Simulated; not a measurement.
Ti34YO72: geometry relaxation (part 1 of 3)

- system: Ti34YO72 (defect cell, 107 atoms in the cell)
- method: DFT, PBEsol, PAW, plane waves

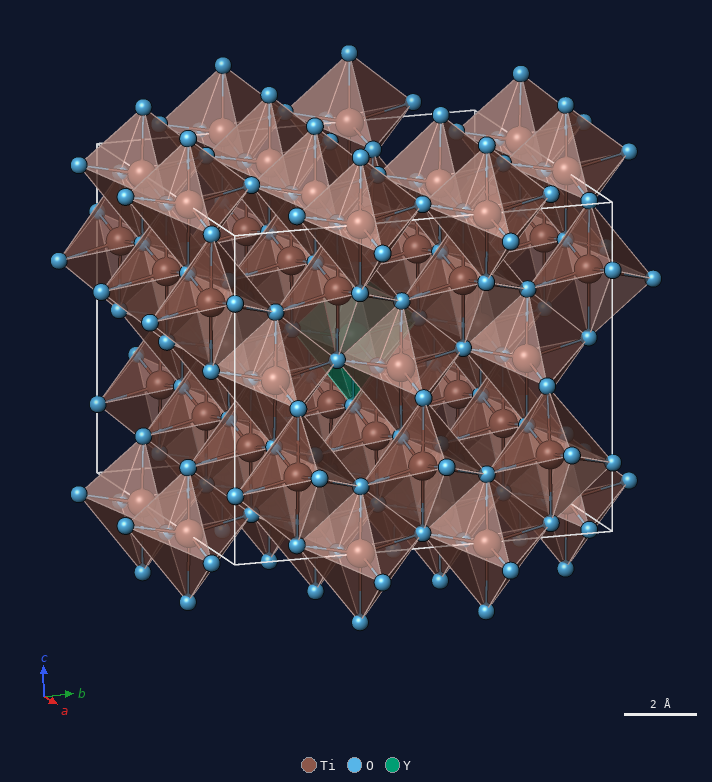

The structure as given in the input (polyhedral view of the cell of the calculation, seen slightly off an axis; polyhedra are completed across the faces of the cell). An atom can appear more than once, as a periodic image.

### Input file
```yaml
crystal:
  lattice:
    - [11.311282, 0.000005, -0.000027]
    - [0.000005, 11.311282, -0.000027]
    - [-0.000023, -0.000023, 9.548388]
  atoms:
    - { symbol: Ti, position: [0.000363, 0.332620, 0.001026] }
    - { symbol: Ti, position: [0.001805, 0.667741, 0.997041] }
    - { symbol: Ti, position: [0.330726, 0.998112, 0.000719] }
    - { symbol: Ti, position: [0.333516, 0.337005, 0.000167] }
    - { symbol: Ti, position: [0.335226, 0.670716, 0.004627] }
    - { symbol: Ti, position: [0.666869, 0.000208, 0.002401] }
    - { symbol: Ti, position: [0.665449, 0.335667, 0.997358] }
    - { symbol: Ti, position: [0.667143, 0.664162, 0.998756] }
    - { symbol: Ti, position: [0.997578, 0.168615, 0.248870] }
    - { symbol: Ti, position: [0.001560, 0.497537, 0.249783] }
    - { symbol: Ti, position: [0.998033, 0.836233, 0.248605] }
    - { symbol: Ti, position: [0.332496, 0.167587, 0.248084] }
    - { symbol: Ti, position: [0.334895, 0.498830, 0.251046] }
    - { symbol: Ti, position: [0.333194, 0.834758, 0.246644] }
    - { symbol: Ti, position: [0.670364, 0.161973, 0.247205] }
    - { symbol: Ti, position: [0.667929, 0.494981, 0.248457] }
    - { symbol: Ti, position: [0.665732, 0.833308, 0.251073] }
    - { symbol: Ti, position: [0.166947, 0.000900, 0.750459] }
    - { symbol: Ti, position: [0.169523, 0.334394, 0.746517] }
    - { symbol: Ti, position: [0.168040, 0.666746, 0.748225] }
    - { symbol: Ti, position: [0.500130, 0.001423, 0.751022] }
    - { symbol: Ti, position: [0.499037, 0.332579, 0.750352] }
    - { symbol: Ti, position: [0.499927, 0.665677, 0.751928] }
    - { symbol: Ti, position: [0.834819, 0.997140, 0.751076] }
    - { symbol: Ti, position: [0.833967, 0.334208, 0.751905] }
    - { symbol: Ti, position: [0.834439, 0.665449, 0.750039] }
    - { symbol: Ti, position: [0.165133, 0.167951, 0.499607] }
    - { symbol: Ti, position: [0.165431, 0.501774, 0.500730] }
    - { symbol: Ti, position: [0.164440, 0.834144, 0.503109] }
    - { symbol: Ti, position: [0.498941, 0.165053, 0.504468] }
    - { symbol: Ti, position: [0.498777, 0.833947, 0.498003] }
    - { symbol: Ti, position: [0.833222, 0.168760, 0.496409] }
    - { symbol: Ti, position: [0.832969, 0.500810, 0.501830] }
    - { symbol: Ti, position: [0.835404, 0.832503, 0.496687] }
    - { symbol: O, position: [0.002829, 0.000938, 0.208951], spin: 0.077 }
    - { symbol: O, position: [0.001613, 0.333122, 0.204527] }
    - { symbol: O, position: [0.999848, 0.667763, 0.206913] }
    - { symbol: O, position: [0.336415, 0.000015, 0.204900] }
    - { symbol: O, position: [0.332795, 0.334536, 0.207219] }
    - { symbol: O, position: [0.333769, 0.666961, 0.203947] }
    - { symbol: O, position: [0.669826, 0.997056, 0.202906] }
    - { symbol: O, position: [0.669764, 0.332858, 0.206188] }
    - { symbol: O, position: [0.667565, 0.666930, 0.205946] }
    - { symbol: O, position: [0.998824, 0.168986, 0.456084] }
    - { symbol: O, position: [0.000813, 0.499927, 0.455997] }
    - { symbol: O, position: [0.000656, 0.827438, 0.458401] }
    - { symbol: O, position: [0.337420, 0.166583, 0.459601] }
    - { symbol: O, position: [0.332908, 0.498148, 0.457299], spin: 0.077 }
    - { symbol: O, position: [0.335007, 0.833474, 0.456316] }
    - { symbol: O, position: [0.666708, 0.165159, 0.455342] }
    - { symbol: O, position: [0.668309, 0.499047, 0.460224], spin: 0.077 }
    - { symbol: O, position: [0.664605, 0.831531, 0.458448] }
    - { symbol: O, position: [0.998927, 0.165184, 0.042079], spin: 0.077 }
    - { symbol: O, position: [0.000595, 0.497257, 0.045394] }
    - { symbol: O, position: [0.001019, 0.836833, 0.041505], spin: 0.077 }
    - { symbol: O, position: [0.334396, 0.166979, 0.040054] }
    - { symbol: O, position: [0.328425, 0.496693, 0.047467] }
    - { symbol: O, position: [0.331201, 0.830922, 0.044594] }
    - { symbol: O, position: [0.667966, 0.165170, 0.044228] }
    - { symbol: O, position: [0.666089, 0.500489, 0.040563] }
    - { symbol: O, position: [0.666922, 0.832390, 0.042096] }
    - { symbol: O, position: [0.000602, 0.000845, 0.793455], spin: 0.077 }
    - { symbol: O, position: [0.000412, 0.331706, 0.791694] }
    - { symbol: O, position: [0.999749, 0.666113, 0.790809] }
    - { symbol: O, position: [0.331744, 0.999823, 0.790205] }
    - { symbol: O, position: [0.336929, 0.332765, 0.792169] }
    - { symbol: O, position: [0.331917, 0.664395, 0.791306] }
    - { symbol: O, position: [0.667865, 0.997282, 0.793878] }
    - { symbol: O, position: [0.668486, 0.334827, 0.792953] }
    - { symbol: O, position: [0.668381, 0.664832, 0.791349] }
    - { symbol: O, position: [0.165708, 0.164311, 0.291764] }
    - { symbol: O, position: [0.165336, 0.501310, 0.291731] }
    - { symbol: O, position: [0.165347, 0.832710, 0.293671] }
    - { symbol: O, position: [0.501665, 0.167204, 0.287708] }
    - { symbol: O, position: [0.499234, 0.496151, 0.292800], spin: 0.077 }
    - { symbol: O, position: [0.499626, 0.834078, 0.290964] }
    - { symbol: O, position: [0.832392, 0.165552, 0.294458] }
    - { symbol: O, position: [0.833306, 0.501489, 0.291443] }
    - { symbol: O, position: [0.835521, 0.833986, 0.293775] }
    - { symbol: O, position: [0.167688, 0.999797, 0.959515], spin: 0.077 }
    - { symbol: O, position: [0.165142, 0.331609, 0.958423] }
    - { symbol: O, position: [0.165432, 0.670777, 0.960194] }
    - { symbol: O, position: [0.501837, 0.000959, 0.957824] }
    - { symbol: O, position: [0.502629, 0.331550, 0.954729] }
    - { symbol: O, position: [0.496160, 0.665153, 0.958072] }
    - { symbol: O, position: [0.833941, 0.999534, 0.957941], spin: 0.077 }
    - { symbol: O, position: [0.832717, 0.332343, 0.959158] }
    - { symbol: O, position: [0.832763, 0.666923, 0.958878] }
    - { symbol: O, position: [0.168943, 0.996570, 0.541972] }
    - { symbol: O, position: [0.166906, 0.333293, 0.543602] }
    - { symbol: O, position: [0.166417, 0.666185, 0.538419] }
    - { symbol: O, position: [0.502668, 0.001817, 0.538352] }
    - { symbol: O, position: [0.499530, 0.334117, 0.541953], spin: 0.077 }
    - { symbol: O, position: [0.499477, 0.669573, 0.542787], spin: 0.077 }
    - { symbol: O, position: [0.831378, 0.998941, 0.541918] }
    - { symbol: O, position: [0.832286, 0.332256, 0.541408] }
    - { symbol: O, position: [0.832524, 0.665991, 0.543741] }
    - { symbol: O, position: [0.165095, 0.167442, 0.705738] }
    - { symbol: O, position: [0.168829, 0.498837, 0.704280] }
    - { symbol: O, position: [0.169424, 0.836963, 0.708267] }
    - { symbol: O, position: [0.500614, 0.165129, 0.706840] }
    - { symbol: O, position: [0.499922, 0.500041, 0.706372], spin: 0.077 }
    - { symbol: O, position: [0.499150, 0.829528, 0.706337] }
    - { symbol: O, position: [0.835668, 0.168196, 0.704585] }
    - { symbol: O, position: [0.833278, 0.503135, 0.703437] }
    - { symbol: O, position: [0.837207, 0.835060, 0.707183] }
    - { symbol: Y, position: [0.498513, 0.497717, 0.499420], spin: 0.077 }
  symmetry: { detect: false }
kpoints:
  mp_grid: { grid: [1, 1, 1], shift: [0.25, 0.25, 0.25] }
hamiltonian:
  xc: pbesol
magnetization:
  spin_polarized: true
scf:
  occupations: { method: fermi_dirac, width: 0.01 }
relax:
  f_tol: 0.03
  max_steps: 80
  escape_saddle: false
  adjacent_minimum: "off"
output:
  forces: true
  eigenvalues: true
  populations: true
```

Launch command:
```bash
dft run in.yaml --threads 4 --pin off --max-ram 61750MiB --runs-dir r --events-out ev --progress --plain --backend cuda --devices 0, --max-vram 37GiB
```

### Log
```
Pseudopotentials: kind: paw
Functional definition: PBEsol
  exchange = pbesol_x
  correlation = pbesol_c
Crystal: 107 atoms, lattice volume = 1221.669 Å³
Basis set: ecut = 420 eV, 23803 PW (Γ), exchange–correlation on 160×160×128 points (8 copies of the dense FFT grid, shifted against one another)
Bands: 534, of which v1, the nominal top of the filled ones, is band 426 counted from 1 (425 counted from 0)
Symmetry: 1 space group operations
k-points: 1
Non-local potential: Ti, projectors of the file, l = 0: 3, l = 1: 2, l = 2: 3, l = 3: 1
Non-local potential: O, projectors of the file, l = 0: 2, l = 1: 2, l = 2: 1
Non-local potential: Y, projectors of the file, l = 0: 3, l = 1: 2, l = 2: 2, l = 3: 1
PAW form: soft (Blöchl's): semilocal exchange-correlation on the pseudo side does not see the compensation charge
PAW frozen core: Ti, regenerated for the run's functional, and the local potential with it (the file was generated under x = pbe(κ = 0.804, μ = 0.2195149727645171), c = pbe(β = 0.06672455060314922))
PAW frozen core: O, regenerated for the run's functional, and the local potential with it (the file was generated under x = pbe(κ = 0.804, μ = 0.2195149727645171), c = pbe(β = 0.06672455060314922))
PAW frozen core: Y, regenerated for the run's functional, and the local potential with it (the file was generated under x = pbe(κ = 0.804, μ = 0.2195149727645171), c = pbe(β = 0.06672455060314922))
PAW one-centre angular grid: Ti, 590 points (default); XC on 64 Gauss nodes
PAW one-centre angular grid: O, 110 points (default); XC on 64 Gauss nodes
PAW one-centre angular grid: Y, 590 points (default); XC on 64 Gauss nodes
Initial density: superposition of atomic densities (chi_scale 0.1, normalization cell, long waves kept (reshape's long-wave potential 0.50 eV rms))
Starting moments: Σ|m| = 1.001 μB on 13 of 107 sites
Initial wavefunctions: pseudopotential atomic-orbital guess
Functional: x = pbesol(κ = 0.804, μ = 0.12345679012345678), c = pbesol(β = 0.046)
SCF iter   1: F=—  HF=-128441.921883 eV  |F-HF|=—  |Δ(HF+E_count)|=         —  Δρ=4.42e-2 (↑4.22e-2 ↓4.42e-2)  dr2=1.85e2  dr2_m=1.10e-1  M=0.892 μB ∫|m|=1.084 μB  β_m=0.30  ethr=3.10e-3  ⟨swp⟩=5.0  Hψ=3801  notcnv=0  defer=90
preconditioner: auto → Resta (q_TF=auto, 2.569 Å⁻¹)  ε∞=7.8  [insulator: Δε(μ)=0.057 eV  Ē_g=9.756 eV  σ=0.010 eV  W_gap=0.89  n_scr=330 (ndim 8)  ℏωp=25.4 eV  f_vac=0.000  D(μ)=10.23/eV (n_scr^D=30)  ε∞_Penn≈7.8]
spin=Collinear: Resta preconditioning applied to the charge; magnetization (m = ρ↑ − ρ↓) channel mixes plain (no charge-response kernel on spin).
SCF iter   2: F=—  HF=-128426.848500 eV  |F-HF|=—  |Δ(HF+E_count)|=    1.51e1  Δρ=2.87e-2 (↑2.75e-2 ↓2.87e-2)  dr2=5.24e1  dr2_m=1.49e-1  M=1.205 μB ∫|m|=1.334 μB  β_m=0.30  ethr=3.10e-3  ⟨swp⟩=3.0  Hψ=1739  notcnv=0  defer=192
SCF iter   3: F=—  HF=-128424.559186 eV  |F-HF|=—  |Δ(HF+E_count)|=    2.29e0  Δρ=3.29e-2 (↑2.25e-2 ↓3.29e-2)  dr2=5.15e1  dr2_m=1.04e0  M=2.602 μB ∫|m|=2.694 μB  β_m=0.30  ethr=3.10e-3  ⟨swp⟩=3.0  Hψ=1678  notcnv=0  defer=201
SCF iter   4: F=—  HF=-128421.682999 eV  |F-HF|=—  |Δ(HF+E_count)|=    2.88e0  Δρ=2.49e-2 (↑2.20e-2 ↓2.49e-2)  dr2=4.11e1  dr2_m=2.91e-1  M=1.000 μB ∫|m|=1.361 μB  β_m=0.30  ethr=3.10e-3  ⟨swp⟩=2.0  Hψ=1692  notcnv=0  defer=196
SCF iter   5: F=—  HF=-128421.354079 eV  |F-HF|=—  |Δ(HF+E_count)|=   3.29e-1  Δρ=2.58e-2 (↑1.91e-2 ↓2.58e-2)  dr2=3.62e1  dr2_m=3.26e-1  M=1.829 μB ∫|m|=2.004 μB  β_m=0.30  ethr=3.10e-3  ⟨swp⟩=2.5  Hψ=1579  notcnv=0  defer=197
SCF iter   6: F=—  HF=-128420.597558 eV  |F-HF|=—  |Δ(HF+E_count)|=   7.57e-1  Δρ=2.32e-2 (↑1.86e-2 ↓2.32e-2)  dr2=6.24e1  dr2_m=1.64e-1  M=0.639 μB ∫|m|=1.052 μB  β_m=0.30  ethr=3.10e-3  ⟨swp⟩=2.0  Hψ=955  notcnv=0  defer=197
SCF iter   7: F=—  HF=-128418.857967 eV  |F-HF|=—  |Δ(HF+E_count)|=    1.74e0  Δρ=1.28e-2 (↑9.84e-3 ↓1.28e-2)  dr2=8.17e0  dr2_m=3.13e-1  M=2.999 μB ∫|m|=3.085 μB  β_m=1.00  ethr=3.10e-3  ⟨swp⟩=1.0  Hψ=1230  notcnv=0  defer=197
SCF iter   8: F=—  HF=-128419.315031 eV  |F-HF|=—  |Δ(HF+E_count)|=   4.57e-1  Δρ=2.20e-2 (↑1.21e-2 ↓2.20e-2)  dr2=2.75e1  dr2_m=7.76e-1  M=2.751 μB ∫|m|=3.197 μB  β_m=0.30  ethr=9.60e-4  ⟨swp⟩=2.0  Hψ=1311  notcnv=0  defer=198
SCF iter   9: F=—  HF=-128418.996553 eV  |F-HF|=—  |Δ(HF+E_count)|=   3.18e-1  Δρ=1.80e-2 (↑9.15e-3 ↓1.80e-2)  dr2=1.32e1  dr2_m=5.04e-1  M=3.033 μB ∫|m|=3.425 μB  β_m=0.30  ethr=9.60e-4  ⟨swp⟩=2.5  Hψ=1288  notcnv=0  defer=198
SCF iter  10: F=—  HF=-128418.837460 eV  |F-HF|=—  |Δ(HF+E_count)|=   1.59e-1  Δρ=1.30e-2 (↑5.41e-3 ↓1.30e-2)  dr2=3.28e0  dr2_m=6.68e-1  M=5.000 μB ∫|m|=5.196 μB  β_m=0.30  ethr=9.60e-4  ⟨swp⟩=2.0  Hψ=1060  notcnv=0  defer=198
SCF iter  11: F=—  HF=-128418.883642 eV  |F-HF|=—  |Δ(HF+E_count)|=   4.62e-2  Δρ=1.01e-2 (↑4.67e-3 ↓1.01e-2)  dr2=1.58e0  dr2_m=4.22e-1  M=5.000 μB ∫|m|=5.301 μB  β_m=0.30  ethr=3.85e-4  ⟨swp⟩=2.0  Hψ=1028  notcnv=0  defer=198
SCF iter  12: F=—  HF=-128418.958338 eV  |F-HF|=—  |Δ(HF+E_count)|=   7.47e-2  Δρ=5.22e-3 (↑4.20e-3 ↓5.22e-3)  dr2=8.75e-1  dr2_m=1.23e-1  M=4.991 μB ∫|m|=5.396 μB  β_m=0.30  ethr=1.86e-4  ⟨swp⟩=2.0  Hψ=1068  notcnv=0  defer=198
SCF iter  13: F=—  HF=-128419.022117 eV  |F-HF|=—  |Δ(HF+E_count)|=   6.38e-2  Δρ=6.25e-3 (↑3.45e-3 ↓6.25e-3)  dr2=1.07e0  dr2_m=1.63e-1  M=4.998 μB ∫|m|=5.509 μB  β_m=0.30  ethr=1.03e-4  ⟨swp⟩=2.0  Hψ=896  notcnv=0  defer=198
Mixer restart at iter 13: flushing history
spin-set hold released at iteration 13 (site moments contracting): the magnetisation degrees of freedom join the quasi-Newton model from the next iteration; the mixer history was flushed
SCF iter  14: F=—  HF=-128419.159132 eV  |F-HF|=—  |Δ(HF+E_count)|=   1.37e-1  Δρ=1.02e-2 (↑2.50e-3 ↓1.02e-2)  dr2=2.57e0  dr2_m=3.25e-1  M=5.000 μB ∫|m|=5.563 μB  β_m=0.15  ethr=1.03e-4  ⟨swp⟩=3.0  Hψ=1331  notcnv=0  defer=198  recentre
SCF iter  15: F=—  HF=-128419.026489 eV  |F-HF|=—  |Δ(HF+E_count)|=   1.33e-1  Δρ=4.52e-3 (↑2.85e-3 ↓4.52e-3)  dr2=1.79e-1  dr2_m=1.31e-1  M=5.000 μB ∫|m|=5.525 μB  β_m=0.43  ethr=1.03e-4  ⟨swp⟩=2.0  Hψ=1510  notcnv=0  defer=198
SCF iter  16: F=—  HF=-128419.082072 eV  |F-HF|=—  |Δ(HF+E_count)|=   5.56e-2  Δρ=4.46e-3 (↑2.29e-3 ↓4.46e-3)  dr2=6.16e-1  dr2_m=5.98e-2  M=5.000 μB ∫|m|=5.623 μB  β_m=0.36  ethr=2.10e-5  ⟨swp⟩=3.0  Hψ=1349  notcnv=0  defer=198
SCF iter  17: F=—  HF=-128419.107211 eV  |F-HF|=—  |Δ(HF+E_count)|=   2.51e-2  Δρ=4.89e-3 (↑1.28e-3 ↓4.89e-3)  dr2=4.00e-1  dr2_m=7.51e-2  M=5.000 μB ∫|m|=5.693 μB  β_m=0.09  ethr=2.10e-5  ⟨swp⟩=2.5  Hψ=1514  notcnv=0  defer=198
SCF iter  18: F=—  HF=-128419.099889 eV  |F-HF|=—  |Δ(HF+E_count)|=   7.32e-3  Δρ=4.05e-3 (↑1.22e-3 ↓4.05e-3)  dr2=4.46e-1  dr2_m=4.58e-2  M=5.000 μB ∫|m|=5.736 μB  β_m=0.22  ethr=2.10e-5  ⟨swp⟩=2.0  Hψ=1064  notcnv=0  defer=198
SCF iter  19: F=—  HF=-128419.110158 eV  |F-HF|=—  |Δ(HF+E_count)|=   1.03e-2  Δρ=1.83e-3 (↑4.69e-4 ↓1.83e-3)  dr2=9.03e-2  dr2_m=8.58e-3  M=5.000 μB ∫|m|=5.835 μB  β_m=0.27  ethr=2.10e-5  ⟨swp⟩=2.5  Hψ=1265  notcnv=0  defer=198
SCF iter  20: F=—  HF=-128419.112142 eV  |F-HF|=—  |Δ(HF+E_count)|=   1.98e-3  Δρ=9.46e-4 (↑3.12e-4 ↓9.46e-4)  dr2=2.55e-2  dr2_m=2.67e-3  M=5.000 μB ∫|m|=5.835 μB  β_m=0.32  ethr=1.06e-5  ⟨swp⟩=2.0  Hψ=894  notcnv=0  defer=198
relax step   1: F+E_penalty+E_count = -128419.09276878 eV  Δ(F+E_penalty+E_count) = +0.000e0 eV  max|allowed force component| = 6.799e0 eV/Å  Δτ_max = 0.0000 Å  (31 SCF iters, dr2 threshold 2.25e-5 eV, accepted)
Initial density: handed on by an earlier stage of this run
Starting moments: Σ|m| = 1.001 μB on 13 of 107 sites; this step starts from the density that it was given
Initial wavefunctions: those handed on with the density
preconditioner: auto → Kerker (q_TF=auto, 2.569 Å⁻¹)  [metal: Δε(μ)=0.015 eV  Ē_g=9.836 eV  σ=0.010 eV  W_gap=0.37  n_scr=330 (ndim 8)  ℏωp=25.5 eV  f_vac=0.096  D(μ)=44.99/eV (n_scr^D=346)]
spin=Collinear: Kerker preconditioning applied to the charge; magnetization (m = ρ↑ − ρ↓) channel mixes plain (no charge-response kernel on spin).
preconditioner: auto → Resta (q_TF=auto, 2.569 Å⁻¹)  ε∞=7.7  [insulator: Δε(μ)=0.076 eV  Ē_g=9.838 eV  σ=0.010 eV  W_gap=0.96  n_scr=330 (ndim 8)  ℏωp=25.5 eV  f_vac=0.096  D(μ)=4.60/eV (n_scr^D=10)  ε∞_Penn≈7.7]
spin=Collinear: Resta preconditioning applied to the charge; magnetization (m = ρ↑ − ρ↓) channel mixes plain (no charge-response kernel on spin).
relax step   2: F+E_penalty+E_count = -128422.94245998 eV  Δ(F+E_penalty+E_count) = -3.850e0 eV  max|allowed force component| = 1.434e0 eV/Å  Δτ_max = 0.1838 Å  (13 SCF iters, dr2 threshold 1.00e-4 eV, accepted)
[... from here on the SCF iterations and repeated set-up lines of each step are left out, up to the last step ...]
relax step   3: F+E_penalty+E_count = -128423.36841762 eV  Δ(F+E_penalty+E_count) = -4.260e-1 eV  max|allowed force component| = 2.059e0 eV/Å  Δτ_max = 0.2000 Å  (14 SCF iters, dr2 threshold 1.00e-4 eV, accepted)
relax step   4: F+E_penalty+E_count = -128423.69963577 eV  Δ(F+E_penalty+E_count) = -3.312e-1 eV  max|allowed force component| = 1.259e0 eV/Å  Δτ_max = 0.2000 Å  (16 SCF iters, dr2 threshold 1.00e-4 eV, accepted)
relax step   5: F+E_penalty+E_count = -128423.67992530 eV  Δ(F+E_penalty+E_count) = +1.971e-2 eV  max|allowed force component| = 1.732e0 eV/Å  Δτ_max = 0.2000 Å  (14 SCF iters, dr2 threshold 1.00e-4 eV, rejected (line search))
relax step   6: F+E_penalty+E_count = -128424.09207306 eV  Δ(F+E_penalty+E_count) = -3.924e-1 eV  max|allowed force component| = 2.673e-1 eV/Å  Δτ_max = 0.1000 Å  (18 SCF iters, accepted)
relax step   7: F+E_penalty+E_count = -128424.16549308 eV  Δ(F+E_penalty+E_count) = -7.342e-2 eV  max|allowed force component| = 2.841e-1 eV/Å  Δτ_max = 0.0660 Å  (12 SCF iters, dr2 threshold 4.47e-6 eV, accepted)
relax step   8: F+E_penalty+E_count = -128424.19650678 eV  Δ(F+E_penalty+E_count) = -3.101e-2 eV  max|allowed force component| = 1.914e-1 eV/Å  Δτ_max = 0.0351 Å  (11 SCF iters, dr2 threshold 5.05e-6 eV, accepted)
relax step   9: F+E_penalty+E_count = -128424.22198553 eV  Δ(F+E_penalty+E_count) = -2.548e-2 eV  max|allowed force component| = 1.581e-1 eV/Å  Δτ_max = 0.0401 Å  (10 SCF iters, dr2 threshold 1.66e-5 eV, accepted)
relax step  10: F+E_penalty+E_count = -128424.24226599 eV  Δ(F+E_penalty+E_count) = -2.028e-2 eV  max|allowed force component| = 1.371e-1 eV/Å  Δτ_max = 0.0634 Å  (10 SCF iters, dr2 threshold 1.13e-5 eV, accepted)
relax step  11: F+E_penalty+E_count = -128424.25269320 eV  Δ(F+E_penalty+E_count) = -1.043e-2 eV  max|allowed force component| = 1.172e-1 eV/Å  Δτ_max = 0.0358 Å  (9 SCF iters, dr2 threshold 1.28e-5 eV, accepted)
relax step  12: F+E_penalty+E_count = -128424.18308817 eV  Δ(F+E_penalty+E_count) = +6.961e-2 eV  max|allowed force component| = 4.612e-1 eV/Å  Δτ_max = 0.1825 Å  (14 SCF iters, dr2 threshold 1.00e-5 eV, rejected (line search))
```

The PBEsol relaxation behind this (107 atoms in its input) took 2.4 min of wall time on one NVIDIA H100 GPU, with 4 threads of AMD EPYC 7R13. The host was shared, so the time is rough. The program was a development build.
